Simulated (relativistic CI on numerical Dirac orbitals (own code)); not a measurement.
**P¹³⁺: one ion under different settings**

Aim: see what numerical and physical settings do to the SCF, the total energy and the lowest levels of P¹³⁺.

Program: relativistic CI on numerical Dirac orbitals (own code) version 3. Level of theory: Dirac-Coulomb-Breit CI, KLI orbitals optimised for each configuration, model QED (radiative potential, 1s self-energy scaled to tabulated hydrogen-like ionisation energies), numerical settings as typed. These are calculated values, not measurements, unless marked.

### 1 Starting point

```
ion            : P¹³⁺ (P XIV)
nuclear charge : 15
electrons      : 2
isotope        : A = 31
```

### 2 The usual input

Input settings:

```ini
atom P  Z=15  charge=13  electrons=2
nucleus A=31  rms_radius_fm=3.1889
hamiltonian dirac-coulomb  breit=on  qed=on  c_scale=1
orbitals kli  potential=per-configuration
slater_scale 1
correlation none
mixing on
grid step=0.0125 r_max=7.3
scf mixing=0.4 start=green max_iterations=150 tolerance=2e-08 node_fill=0.05
configurations
  1s2
  1s 2s
  1s 2p
end
```

Command:

```console
$ python run_levels.py task.json out
```

task.json lists these runs, among others, and the program works through them in turn.

Main fields of the result record, rounded:

```text
{
  "status": "converged",
  "levels [i, E_cm, J2, conf, term, w_term, w_jj]": [
    [0, 0, 0, "1s2", "1S", 1, 1],
    [1, 17125850, 2, "1s 2s", "3S", 1, 1],
    [2, 17249166, 0, "1s 2p", "3P*", 1, 1],
    [3, 17251600, 2, "1s 2p", "3P*", 0.9945, 0.7345],
    [4, 17260744, 0, "1s 2s", "1S", 1, 1],
    [5, 17261322, 4, "1s 2p", "3P*", 1, 1],
    [6, 17355264, 2, "1s 2p", "1P*", 0.9945, 0.7345]
  ],
  "total_energy [Ha]": -216.28840269,
  "n_levels_all": 7,
  "overlap": 8.72516e-15,
  "scf_iterations": [7, 7, 7],
  "orbital_energies [Ha]": {"1s": -103.591},
  "configurations [conf, odd, states, E_av_Ha, breit_Ha, qed_Ha]": [
    ["1s2", 0, 1, -216.3732807, 0.0423, 0.04259],
    ["1s 2s", 0, 4, -138.1290765, 0.001989, 0.02484],
    ["1s 2p", 1, 12, -137.5720693, 0.00255, 0.0222]
  ],
  "scf_steps of the first configuration [iteration, E_Ha, residual, outer_eigenvalue_Ha]": [
    [1, -216.2541996, 0.715, -111.7],
    [2, -216.330943, 0.428, -108.4],
    [3, -216.3732674, 0.00287, -103.6],
    [4, -216.3732807, 0.000308, -103.6],
    [5, -216.3732807, 1.77e-06, -103.6],
    [6, -216.3732807, 2.02e-07, -103.6],
    [7, -216.3732807, 3.53e-10, -103.6]
  ]
}
```

Wall time 0.069 s (1 thread, shared host).

### 3 Node fill 0, grid step 0.04, speed-of-light factor 2

Input settings:

```ini
atom P  Z=15  charge=13  electrons=2
nucleus A=31  rms_radius_fm=3.1889
hamiltonian dirac-coulomb  breit=on  qed=on  c_scale=2
orbitals kli  potential=per-configuration
slater_scale 1
correlation none
mixing on
grid step=0.04 r_max=7.3
scf mixing=0.4 start=green max_iterations=150 tolerance=2e-08 node_fill=0
configurations
  1s2
  1s 2s
  1s 2p
end
```

Results of the run:

```text
{
  "status": "converged",
  "levels [i, E_cm, J2, conf, term, w_term]": [
    [0, 0, 0, "1s2", "1S", 1],
    [1, 17099121, 2, "1s 2s", "3S", 1],
    [2, 17218759, 0, "1s 2p", "3P*", 1],
    [3, 17219474, 2, "1s 2p", "3P*", 0.9996],
    [4, 17221792, 4, "1s 2p", "3P*", 1],
    [5, 17231637, 0, "1s 2s", "1S", 1],
    [6, 17319505, 2, "1s 2p", "1P*", 0.9996]
  ],
  "total_energy [Ha]": -215.84475116,
  "n_levels_all": 7,
  "overlap": 9.9601e-12,
  "scf_iterations": [7, 7, 7],
  "orbital_energies [Ha]": {"1s": -103.366},
  "configurations [conf, odd, states, E_av_Ha, breit_Ha, qed_Ha]": [
    ["1s2", 0, 1, -215.8944139, 0.01055, 0.03912],
    ["1s 2s", 0, 4, -137.8063843, 0.0004959, 0.02279],
    ["1s 2p", 1, 12, -137.2886167, 0.0006363, 0.02039]
  ],
  "scf_steps of the first configuration [iteration, E_Ha, residual, outer_eigenvalue_Ha]": [
    [1, -215.7762007, 0.713, -111.4],
    [2, -215.8523787, 0.427, -108.1],
    [3, -215.8944008, 0.00285, -103.3],
    [4, -215.8944138, 0.000306, -103.4],
    [5, -215.8944139, 1.74e-06, -103.4],
    [6, -215.8944139, 2e-07, -103.4],
    [7, -215.8944139, 3.46e-10, -103.4]
  ]
}
```

It took 0.034 s on 1 thread, shared host.

With a scaled speed of light this is not the real ion; the QED potentials keep the true α and change only through the orbitals.

### 4 Tolerance 1e-10, Breit term off, speed-of-light factor 0.8

Input settings:

```ini
atom P  Z=15  charge=13  electrons=2
nucleus A=31  rms_radius_fm=3.1889
hamiltonian dirac-coulomb  breit=off  qed=on  c_scale=0.8
orbitals kli  potential=per-configuration
slater_scale 1
correlation none
mixing on
grid step=0.0125 r_max=7.3
scf mixing=0.4 start=green max_iterations=150 tolerance=1e-10 node_fill=0.05
configurations
  1s2
  1s 2s
  1s 2p
end
```

Results of the run:

```text
{
  "status": "converged",
  "levels [i, E_cm, J2, conf, term, w_term]": [
    [0, 0, 0, "1s2", "1S", 1],
    [1, 17160599, 2, "1s 2s", "3S", 1],
    [2, 17281717, 0, "1s 2p", "3P*", 1],
    [3, 17288519, 2, "1s 2p", "3P*", 0.9896],
    [4, 17294625, 0, "1s 2s", "1S", 1],
    [5, 17305519, 4, "1s 2p", "3P*", 1],
    [6, 17397536, 2, "1s 2p", "1P*", 0.9896]
  ],
  "total_energy [Ha]": -216.69055228,
  "n_levels_all": 7,
  "overlap": 7.42509e-15,
  "scf_iterations": [8, 8, 8],
  "orbital_energies [Ha]": {"1s": -103.76},
  "configurations [conf, odd, states, E_av_Ha, breit_Ha, qed_Ha]": [
    ["1s2", 0, 1, -216.7352018, 0, 0.04465],
    ["1s 2s", 0, 4, -138.3731133, 0, 0.02606],
    ["1s 2p", 1, 12, -137.7862739, 0, 0.02328]
  ],
  "scf_steps of the first configuration [iteration, E_Ha, residual, outer_eigenvalue_Ha]": [
    [1, -216.6154604, 0.717, -111.9],
    [2, -216.6926339, 0.429, -108.6],
    [3, -216.7351884, 0.00288, -103.7],
    [4, -216.7352018, 0.00031, -103.8],
    [5, -216.7352018, 1.79e-06, -103.8],
    [6, -216.7352018, 2.03e-07, -103.8],
    [7, -216.7352018, 3.58e-10, -103.8],
    [8, -216.7352018, 6.25e-11, -103.8]
  ]
}
```

Wall time 0.064 s (1 thread, shared host).

With a scaled speed of light this is not the real ion; the QED potentials keep the true α and change only through the orbitals.

### 5 Speed-of-light factor 2, potential mixing 0.1, Slater scale 0.5

Input settings:

```ini
atom P  Z=15  charge=13  electrons=2
nucleus A=31  rms_radius_fm=3.1889
hamiltonian dirac-coulomb  breit=on  qed=on  c_scale=2
orbitals kli  potential=per-configuration
slater_scale 0.5
correlation none
mixing on
grid step=0.0125 r_max=7.3
scf mixing=0.1 start=green max_iterations=150 tolerance=2e-08 node_fill=0.05
configurations
  1s2
  1s 2s
  1s 2p
end
```

Results of the run:

```text
{
  "status": "converged",
  "levels [i, E_cm, J2, conf, term, w_term]": [
    [0, 0, 0, "1s2", "1S", 1],
    [1, 17115677, 2, "1s 2s", "3S", 1],
    [2, 17182106, 0, "1s 2s", "1S", 1],
    [3, 17231168, 0, "1s 2p", "3P*", 1],
    [4, 17231837, 2, "1s 2p", "3P*", 0.9986],
    [5, 17234172, 4, "1s 2p", "3P*", 1],
    [6, 17282381, 2, "1s 2p", "1P*", 0.9986]
  ],
  "total_energy [Ha]": -215.84481121,
  "n_levels_all": 7,
  "overlap": 6.77032e-15,
  "scf_iterations": [7, 8, 8],
  "orbital_energies [Ha]": {"1s": -103.366},
  "configurations [conf, odd, states, E_av_Ha, breit_Ha, qed_Ha]": [
    ["1s2", 0, 1, -215.8944736, 0.01055, 0.03912],
    ["1s 2s", 0, 4, -137.8062812, 0.0004954, 0.02279],
    ["1s 2p", 1, 12, -137.2886656, 0.0006359, 0.02039]
  ],
  "scf_steps of the first configuration [iteration, E_Ha, residual, outer_eigenvalue_Ha]": [
    [1, -215.7762604, 0.713, -111.4],
    [2, -215.7987397, 0.642, -110.6],
    [3, -215.8944438, 0.00431, -103.3],
    [4, -215.8944521, 0.0036, -103.3],
    [5, -215.8944736, 3.88e-06, -103.4],
    [6, -215.8944736, 3.22e-06, -103.4],
    [7, -215.8944736, 5.32e-09, -103.4]
  ]
}
```

Run time: 0.066 s. Hardware: 1 thread, shared host.

With a scaled speed of light this is not the real ion; the QED potentials keep the true α and change only through the orbitals.

### 6 QED terms off

Input settings:

```ini
atom P  Z=15  charge=13  electrons=2
nucleus A=31  rms_radius_fm=3.1889
hamiltonian dirac-coulomb  breit=on  qed=off  c_scale=1
orbitals kli  potential=per-configuration
slater_scale 1
correlation none
mixing on
grid step=0.0125 r_max=7.3
scf mixing=0.4 start=green max_iterations=150 tolerance=2e-08 node_fill=0.05
configurations
  1s2
  1s 2s
  1s 2p
end
```

Results of the run:

```text
{
  "status": "converged",
  "levels [i, E_cm, J2, conf, term, w_term]": [
    [0, 0, 0, "1s2", "1S", 1],
    [1, 17129745, 2, "1s 2s", "3S", 1],
    [2, 17253663, 0, "1s 2p", "3P*", 1],
    [3, 17256088, 2, "1s 2p", "3P*", 0.9945],
    [4, 17264638, 0, "1s 2s", "1S", 1],
    [5, 17265783, 4, "1s 2p", "3P*", 1],
    [6, 17359735, 2, "1s 2p", "1P*", 0.9945]
  ],
  "total_energy [Ha]": -216.33098462,
  "n_levels_all": 7,
  "overlap": 8.72516e-15,
  "scf_iterations": [7, 7, 7],
  "orbital_energies [Ha]": {"1s": -103.591},
  "configurations [conf, odd, states, E_av_Ha, breit_Ha, qed_Ha]": [
    ["1s2", 0, 1, -216.3732807, 0.0423, 0],
    ["1s 2s", 0, 4, -138.1290765, 0.001989, 0],
    ["1s 2p", 1, 12, -137.5720693, 0.00255, 0]
  ],
  "scf_steps of the first configuration [iteration, E_Ha, residual, outer_eigenvalue_Ha]": [
    [1, -216.2541996, 0.715, -111.7],
    [2, -216.330943, 0.428, -108.4],
    [3, -216.3732674, 0.00287, -103.6],
    [4, -216.3732807, 0.000308, -103.6],
    [5, -216.3732807, 1.77e-06, -103.6],
    [6, -216.3732807, 2.02e-07, -103.6],
    [7, -216.3732807, 3.53e-10, -103.6]
  ]
}
```

Wall time 0.031 s (1 thread, shared host).

### 7 Speed-of-light factor 0.2

Input settings:

```ini
atom P  Z=15  charge=13  electrons=2
nucleus A=31  rms_radius_fm=3.1889
hamiltonian dirac-coulomb  breit=on  qed=on  c_scale=0.2
orbitals kli  potential=per-configuration
slater_scale 1
correlation none
mixing on
grid step=0.0125 r_max=7.3
scf mixing=0.4 start=green max_iterations=56 tolerance=2e-08 node_fill=0.05
configurations
  1s2
  1s 2s
  1s 2p
end
```

Results of the run:

```text
{
  "status": "converged",
  "levels [i, E_cm, J2, conf, term, w_term]": [
    [0, 0, 0, "1s2", "1S", 1],
    [1, 18141910, 2, "1s 2s", "3S", 1],
    [2, 18354375, 2, "1s 2p", "3P*", 0.7087],
    [3, 18376575, 0, "1s 2s", "1S", 1],
    [4, 18417122, 0, "1s 2p", "3P*", 1],
    [5, 18780815, 4, "1s 2p", "3P*", 1],
    [6, 18854845, 2, "1s 2p", "1P*", 0.7087]
  ],
  "total_energy [Ha]": -233.15433948,
  "n_levels_all": 7,
  "overlap": 1.11063e-14,
  "scf_iterations": [7, 7, 8],
  "orbital_energies [Ha]": {"1s": -112.048},
  "configurations [conf, odd, states, E_av_Ha, breit_Ha, qed_Ha]": [
    ["1s2", 0, 1, -234.4584247, 1.166, 0.1415],
    ["1s 2s", 0, 4, -150.3688738, 0.05758, 0.08552],
    ["1s 2p", 1, 12, -148.2643294, 0.06934, 0.07432]
  ],
  "scf_steps of the first configuration [iteration, E_Ha, residual, outer_eigenvalue_Ha]": [
    [1, -234.3012871, 0.793, -121.3],
    [2, -234.402887, 0.475, -117.5],
    [3, -234.4583997, 0.00386, -112],
    [4, -234.4584246, 0.000408, -112.1],
    [5, -234.4584247, 2.94e-06, -112],
    [6, -234.4584247, 2.83e-07, -112],
    [7, -234.4584247, 7.39e-10, -112]
  ]
}
```

Run time: 0.066 s. Hardware: 1 thread, shared host.

A bad setting: its result is shown only for the comparison.

A changed speed of light describes a fictitious ion. The QED potentials keep the true α.

### 8 The runs side by side

| setting | total energy less usual (Ha) | largest shift of a level among the lowest eight of both runs, same label and place (cm⁻¹) | SCF iterations | time | lowest level | kind of change |
| --- | --- | --- | --- | --- | --- | --- |
| usual | 0 | 0 | 21 | 0.069 s | 1s2 1S0 | - |
| node fill 0, grid step 0.04, speed-of-light factor 2 | 0.444 | 39500 | 21 | 0.034 s | 1s2 1S0 | unphysical constant |
| tolerance 1e-10, Breit term off, speed-of-light factor 0.8 | -0.402 | 44200 | 24 | 0.064 s | 1s2 1S0 | unphysical constant |
| speed-of-light factor 2, potential mixing 0.1, Slater scale 0.5 | 0.444 | 78600 | 23 | 0.066 s | 1s2 1S0 | unphysical constant |
| QED terms off | -0.0426 | 4500 | 21 | 0.031 s | 1s2 1S0 | model term |
| speed-of-light factor 0.2 | -16.9 | 1.52e+06 | 22 | 0.066 s | 1s2 1S0 | unsound |

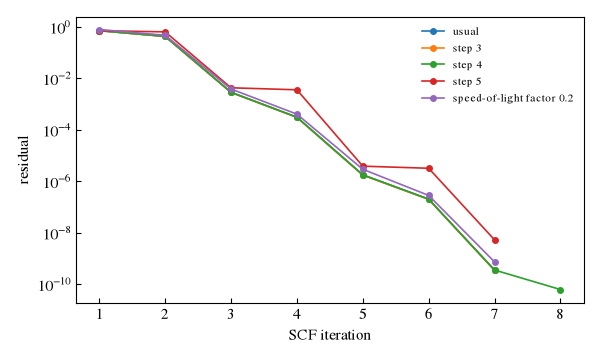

Residual of the first configuration's SCF.

### 9 What came out

| quantity | value |
| --- | --- |
| lowest level, usual settings | 1s2 1S0 |
| total energy | -216.2884 Ha |
| first excitation | 2123.33 eV |

In words: Among the runs whose levels can be followed, they move most under «speed-of-light factor 0.2» (unsound), by up to 1.52e+06 cm⁻¹. Only the listed configurations are in the model.
